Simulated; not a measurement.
# Relaxation around Ca on the Ga site in GaP

Ca on the Ga site in GaP, a crystal with space group F4̄3m: neutral, in a supercell of 64 atoms whose total spin moment was set to 1 μB. The atoms were relaxed with PBE.

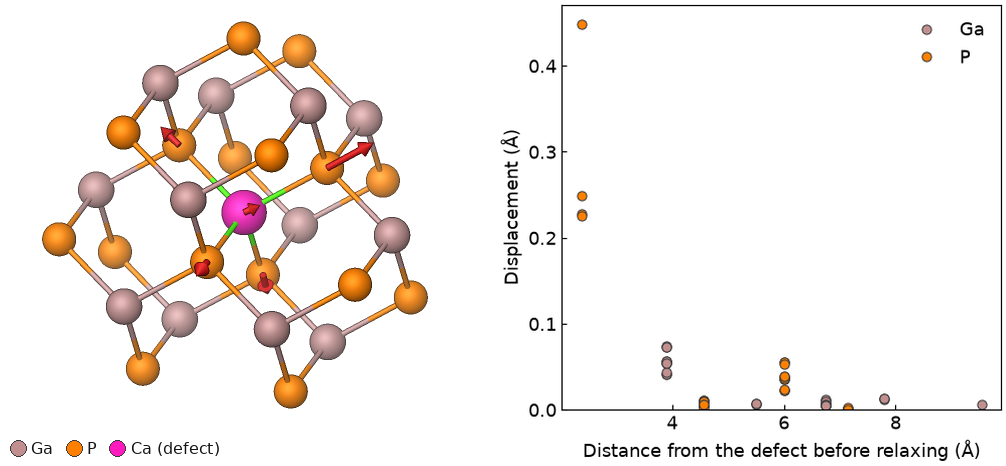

Left: the surroundings of the defect before relaxing, with arrows 3 times as long as the displacements. Right: how far each other atom moves.

The nearest neighbours of the Ca atom are four P. Their distance from it grows from 2.38 to 2.67 Å on average. Ca itself leaves the site's centre by 0.15 Å. The largest displacement of another atom is 0.45 Å; beyond 5.5 Å, half the shortest distance between a defect and its periodic image, no atom moves by more than 0.06 Å.

Measured cost: 3.4 min on 4 threads of Arm Neoverse V1, shared host (relaxation of atoms, PBE, spin-polarised, CaGa31P32, 64 atoms, k-mesh 1×1×1, cutoff 420 eV).
